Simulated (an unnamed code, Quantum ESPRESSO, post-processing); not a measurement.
# 1 layers of NaF(001) between Nb(100) leads: ballistic transmission, part 4 of 4

Aim: the zero-bias transmission with pwcond for this junction: 1 layers of NaF(001) between Nb(100) leads.

Quantum ESPRESSO 7.5; plane-wave DFT, PBE, GBRV ultrasoft pseudopotentials; cross-check by the unnamed code with PAW datasets.

So far. Step 2 (SCF with pw.x): The run needed 18 iterations to bring the estimated error under 1e-07 Ry; the largest force on any atom, held or free, is 1.43 eV/Å.

## (6) Cross-check with the unnamed code

A second code with its own PAW datasets, on the same atoms.

Level of this step: plane-wave DFT, PBE, unnamed-code PAW (unnamed code).

input.yaml reads:

```yaml
crystal:
  lattice:
    - [3.32, 0.0, 0.0]
    - [0.0, 3.32, 0.0]
    - [0.0, 0.0, 38.0]
  atoms:
    - { symbol: Nb, position: [0.0, 0.0, 0.0] }
    - { symbol: Nb, position: [0.5, 0.5, 0.0436842105] }
    - { symbol: Nb, position: [0.0, 0.0, 0.0873684211] }
    - { symbol: Nb, position: [0.5, 0.5, 0.1310526316] }
    - { symbol: Nb, position: [0.0, 0.0, 0.1747368421] }
    - { symbol: Nb, position: [0.5, 0.5, 0.2184210526] }
    - { symbol: Nb, position: [0.0, 0.0, 0.2621052632] }
    - { symbol: Nb, position: [0.5, 0.5, 0.3057894737] }
    - { symbol: Nb, position: [0.0, 0.0, 0.3494736842] }
    - { symbol: Nb, position: [0.5, 0.5, 0.3931578947] }
    - { symbol: F, position: [0.5, 0.5, 0.4563157895] }
    - { symbol: Na, position: [0.0, 0.0, 0.4563157895] }
    - { symbol: Nb, position: [0.5, 0.5, 0.5194736842] }
    - { symbol: Nb, position: [0.0, 0.0, 0.5631578947] }
    - { symbol: Nb, position: [0.5, 0.5, 0.6068421053] }
    - { symbol: Nb, position: [0.0, 0.0, 0.6505263158] }
    - { symbol: Nb, position: [0.5, 0.5, 0.6942105263] }
    - { symbol: Nb, position: [0.0, 0.0, 0.7378947368] }
    - { symbol: Nb, position: [0.5, 0.5, 0.7815789474] }
    - { symbol: Nb, position: [0.0, 0.0, 0.8252631579] }
    - { symbol: Nb, position: [0.5, 0.5, 0.8689473684] }
    - { symbol: Nb, position: [0.0, 0.0, 0.9126315789] }
    - { symbol: Nb, position: [0.5, 0.5, 0.9563157895] }
kpoints:
  mp_grid: { grid: [7, 7, 1] }
hamiltonian:
  xc: pbe
scf:
  occupations: { method: fermi_dirac, width: 0.1 }
  convergence: { dr2_threshold: 1.0e-08 }
output:
  transmission: { leads: [[0, 2]], e_range: [-0.4, 0.4], de: 0.4, kmesh: [8, 8] }
  write_potential: true
  write_density: true
  volumetric_format: npy
```

Launch:

```console
dft run input.yaml --threads 4 --pin off --max-ram 8192MiB --backend cpu --events-out ev --progress --plain --runs-dir out
```

Numbers of over 12 decimals in the logs are rounded to 6 here.

What it wrote:

```text
Engine: dft, aarch64-unknown-linux-gnu
Pseudopotentials: kind: paw
Pseudopotential: Nb, paw, valence charge 13, recommended cutoff 420 eV (normal), Nb.paw
Pseudopotential: F, paw, valence charge 7, recommended cutoff 420 eV (normal), F.paw
Pseudopotential: Na, paw, valence charge 9, recommended cutoff 420 eV (normal), Na.paw
Functional definition: PBE
  parameter kappa = 0.804
  parameter beta = 0.066725
  exchange = pbe_x(kappa = kappa, mu = beta*pi^2/3)
  correlation = pbe_c(beta = beta)
Crystal: 23 atoms, lattice volume = 418.851 Å³
Basis set: ecut = 420 eV, 8287 PW (Γ)
Bands: 174, of which v1, the nominal top of the filled ones, is band 145 counted from 1 (144 counted from 0)
Symmetry: 16 space group operations
Space group: P4/mmm (ITA 123), of the structure as read, at distance tolerance 7.5e-5 Å
k-points: 10 of 49
Non-local potential: Nb, projectors of the file, l = 0: 3, l = 1: 2, l = 2: 2, l = 3: 1
Non-local potential: F, projectors of the file, l = 0: 2, l = 1: 2, l = 2: 1
Non-local potential: Na, projectors of the file, l = 0: 3, l = 1: 2, l = 2: 1
PAW form: soft (Blöchl's): semilocal exchange-correlation on the pseudo side does not see the compensation charge
PAW one-centre angular grid: Nb, 590 points (default); XC on 64 Gauss nodes
PAW one-centre angular grid: F, 110 points (default); XC on 64 Gauss nodes
PAW one-centre angular grid: Na, 110 points (default); XC on 64 Gauss nodes
Initial density: superposition of atomic densities (neutral atoms: chi_scale 0, normalization atom), corrected by the library's trained network
Initial wavefunctions: pseudopotential atomic-orbital guess
Functional: x = pbe(κ = 0.804, μ = 0.219515), c = pbe(β = 0.066725)
SCF iter   1: F=—  HF=-97895.026441 eV  |F-HF|=—  |Δ(HF+E_count)|=         —  Δρ=2.95e-2  dr2=5.50e2  ethr=1.77e-3  ⟨swp⟩=5.0  Hψ=6644  notcnv=0  defer=2
preconditioner: auto → Kerker (q_TF=auto, 2.565 Å⁻¹)  [metal: Δε(μ)=0.021 eV  Ē_g=3.749 eV  σ=0.100 eV  W_gap=0.05  n_scr=114 (ndim 8)  ℏωp=19.1 eV  f_vac=0.000  D(μ)=27.36/eV (n_scr^D=288)]
SCF iter   2: F=—  HF=-97893.458696 eV  |F-HF|=—  |Δ(HF+E_count)|=    1.57e0  Δρ=1.42e-2  dr2=1.49e2  ethr=1.77e-3  ⟨swp⟩=2.2  Hψ=2093  notcnv=0  defer=4
SCF iter   3: F=—  HF=-97892.887432 eV  |F-HF|=—  |Δ(HF+E_count)|=   5.71e-1  Δρ=6.99e-3  dr2=7.76e-1  ethr=1.77e-3  ⟨swp⟩=2.9  Hψ=3185  notcnv=0  defer=11
SCF iter   4: F=—  HF=-97892.811796 eV  |F-HF|=—  |Δ(HF+E_count)|=   7.56e-2  Δρ=2.83e-3  dr2=2.76e0  ethr=2.68e-4  ⟨swp⟩=2.2  Hψ=2567  notcnv=0  defer=13  recentre
SCF iter   5: F=—  HF=-97892.780749 eV  |F-HF|=—  |Δ(HF+E_count)|=   3.10e-2  Δρ=2.20e-3  dr2=1.10e-1  ethr=2.68e-4  ⟨swp⟩=1.3  Hψ=1905  notcnv=0  defer=13
SCF iter   6: F=—  HF=-97892.758655 eV  |F-HF|=—  |Δ(HF+E_count)|=   2.21e-2  Δρ=1.57e-3  dr2=7.39e-2  ethr=3.80e-5  ⟨swp⟩=2.2  Hψ=2456  notcnv=0  defer=13
SCF iter   7: F=—  HF=-97892.755145 eV  |F-HF|=—  |Δ(HF+E_count)|=   3.51e-3  Δρ=7.00e-4  dr2=2.45e-3  ethr=2.56e-5  ⟨swp⟩=2.0  Hψ=2358  notcnv=0  defer=13
SCF iter   8: F=—  HF=-97892.754759 eV  |F-HF|=—  |Δ(HF+E_count)|=   3.85e-4  Δρ=1.34e-4  dr2=6.00e-4  ethr=8.46e-7  ⟨swp⟩=2.0  Hψ=2359  notcnv=0  defer=13
SCF iter   9: F=—  HF=-97892.754749 eV  |F-HF|=—  |Δ(HF+E_count)|=   1.09e-5  Δρ=4.31e-5  dr2=1.55e-4  ethr=2.08e-7  ⟨swp⟩=2.0  Hψ=1851  notcnv=0  defer=13
SCF iter  10: F=—  HF=-97892.754741 eV  |F-HF|=—  |Δ(HF+E_count)|=   7.40e-6  Δρ=1.71e-5  dr2=1.96e-5  ethr=5.35e-8  ⟨swp⟩=1.0  Hψ=1722  notcnv=0  defer=13
SCF iter  11: F=—  HF=-97892.755638 eV  |F-HF|=—  |Δ(HF+E_count)|=   8.97e-4  Δρ=5.11e-6  dr2=1.43e-6  ethr=6.78e-9  ⟨swp⟩=2.0  Hψ=2402  notcnv=0  defer=13
SCF iter  12: F=—  HF=-97892.755638 eV  |F-HF|=—  |Δ(HF+E_count)|=   7.58e-9  Δρ=1.31e-6  dr2=2.45e-8  ethr=4.96e-10  ⟨swp⟩=2.0  Hψ=1840  notcnv=0  defer=13
SCF iter  13: F=-97892.755638 eV  HF=-97892.755638 eV  |F-HF|=5.53e-10  |Δ(HF+E_count)|=  8.00e-10  Δρ=3.72e-7  dr2=1.18e-9  ethr=3.46e-12  ⟨swp⟩=8.6  Hψ=4234  notcnv=0
SCF 1 converged in 13 iterations: F = -97892.755638 eV  dr2 = 1.18e-9
  greatest PAW one-centre occupation: 0.999 electrons in one spin orbital (limit 2), on the Na atom at site 11 (counted from 0), in its partial waves of l = 0
transmission: 110 of 1065 steps passed
transmission: 216 of 1065 steps passed
[...]
transmission: 1065 of 1065 steps passed
SCF converged after 13 iterations
Free energy (F): -97892.755638 eV
Harris-Foulkes:  -97892.755638 eV  (|F-HF|=5.53e-10)
Internal energy: -97891.672936 eV  (E = F + TS)
E sigma→0 (E₀):  -97892.214287 eV
Entropy (-TS):   -1.082702 eV (-47.074 meV/atom)
Fermi energy:    16.445563 eV
--- Per-component energies (eV) ---
  E_band       = -1882.067609
  E_kinetic    = 8607.056817
  E_local      = -19688.218449  (includes V_loc(G=0)·N_el)
  E_nonlocal   = 2706.856743
  E_hartree    = 6738.536213
  E_xc         = -3801.619086
  E_vxc        = -4619.544190  (∫ρ·V_xc dr)
  E_paw        = -65004.515729  (= ΣΔE_a)
  E_vpaw       = -2365.292976  (= ΣTr[D̂ρ^β])
  E_aug_tail   = 0.002222  (compensation charges beyond the density's cutoff)
  E_ewald      = -27449.771668
  E_smearing   = -1.082702  (= −TS)
  E_closure    = 0.000000  (closes the sum)
  Σ components = -97892.755638   (vs F -97892.755638, Δ=0.00e0)
--- Band table (eV; the first three rows and the last of 10) ---
  k-point 0: bands = [... 141 lower, 16.8195, 16.8645, 16.8762, 16.8762, 16.9134, 16.9394, 16.9802, 16.9802, ... 25 higher]
  k-point 1: bands = [... 141 lower, 16.6072, 16.6707, 16.7083, 16.7125, 16.7512, 16.7798, 16.9456, 17.0114, ... 25 higher]
  k-point 2: bands = [... 141 lower, 16.4996, 16.5129, 16.5381, 16.5646, 16.6547, 16.6759, 16.6843, 16.7197, ... 25 higher]
  k-point 9: bands = [... 141 lower, 16.1614, 16.3394, 16.5476, 16.6875, 16.8791, 16.9670, 17.2954, 17.3108, ... 25 higher]
--- Transmission ---
  basis      : 97 plane waves across, 71 finite elements along
  points     : 15, standing for a mesh of 8 x 8
  energies   : 3 from -0.400000 to 0.400000 eV about the Fermi level, 0.400000 eV apart; the leads are filled to 0.000000 eV, and channels, transmission and decay are at 0.000000 eV
  crystal 0  : Nb2, at the sites [0, 2], period 3.3200 Å, over 34.86 Å; its Hamiltonian steps by up to 3.1 meV
    offset         : up to 0.0000 Å between an atom of the period and one for which it stands
    channels       : 2.546875e0 a spin
    conductance    : none, the energies end too early or step too widely for 300 K: set another output.transmission.e_range or a lower de, or, where they end at an eighth of basis.ecutwfc, a higher one
  junction   : crystal 0 to crystal 0, -1.53 to 33.15 Å
    transmission   : 1.234758e-1 a spin
    conductance    : none, the energies end too early or step too widely for 300 K: set another output.transmission.e_range or a lower de, or, where they end at an eighth of basis.ecutwfc, a higher one
```

The job ended after 37 s (4 threads of Arm Neoverse V1, shared host; peak memory 1.8 GiB; 2.3 min of CPU time).

This step gave:

* free energy: -97892.7556 eV
* energy at zero smearing: -97892.2143 eV
* smearing term TS: 1.083 eV
* Fermi energy: 16.45 eV
* symmetry operations: 16
* transmission at the Fermi level, one spin: 0.1235
* lead channels at the Fermi level, one spin: 2.547
* step of the lead's Hamiltonian over a period: 3.1 meV

Per spin; mean over the k mesh across the current. Table of transmission, zone mean by energy, zero at the Fermi level:

```
energy (eV)  transmission, zone mean
     -0.400                    0.162
      0.000                    0.123
      0.400                    0.108
```

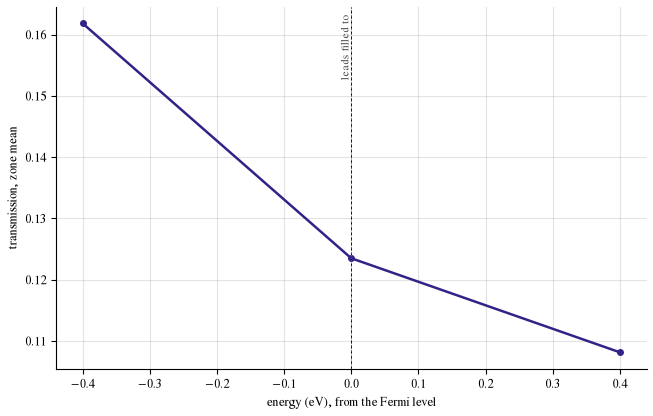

Transmission, zone mean, plotted against energy.

Per spin; mean over the k mesh across the current. Open channels, zone mean against energy, zero at the Fermi level:

```
energy (eV)  open channels, zone mean
     -0.400                      3.17
      0.000                      2.55
      0.400                      1.66
```

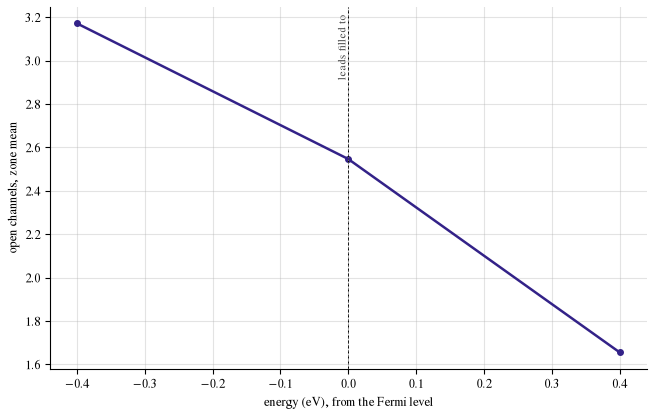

Open channels, zone mean, plotted against energy.

## (7) All levels side by side

All levels:

```
  step  T at the Fermi level (per spin)  conductance (G0)  r.m.s. T(E) from the first  CPU time of the step (s)  peak memory (GiB)
unnamed                          0.1235                 -                           0                     137.4              1.786
pwcond                           0.1384            0.1384                     0.04479                         -                  -
```

Per spin; mean over the k mesh across the current. Transmission, zone mean against energy, zero at the Fermi level:

```
energy (eV)  unnamed  pwcond
     -0.400   0.162   0.110
      0.000   0.123   0.138
      0.400   0.108  0.0524
```

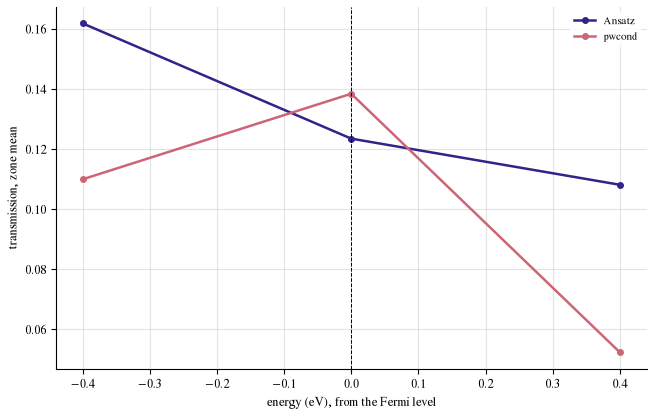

Transmission, zone mean against energy.

## (8) What came out

```yaml
conductance_by_pwcond_in_doubt: 0.138 G₀
conductance_by_dft: 0.123 G₀
```

In words: pwcond (PBE, GBRV ultrasoft) gives 0.138 G₀ and the unnamed code (PAW) 0.123 G₀ a cell at the Fermi level; the pwcond value is in doubt, since it shows channel counts that differ from the second code's on over 12 % of the mesh's weight. No independent third code was run. The geometry is as built, not relaxed, and the leads are short.

[Logs are printed without paths, hosts, clocks, repeated set-up lines and the standing remarks that a program may print on its own settings, such as how far it seeks lower states.]

[Hosts, paths, dates, database ids (printed as entryN), source tags and the programs' standing remarks are cut or masked in the printed files.]

[Maps of the electrostatic potential energy from the unnamed code leave out the sawtooth potential of an applied field or a dipole correction, so their vacuum need not be flat; planar profiles and work functions include it.]
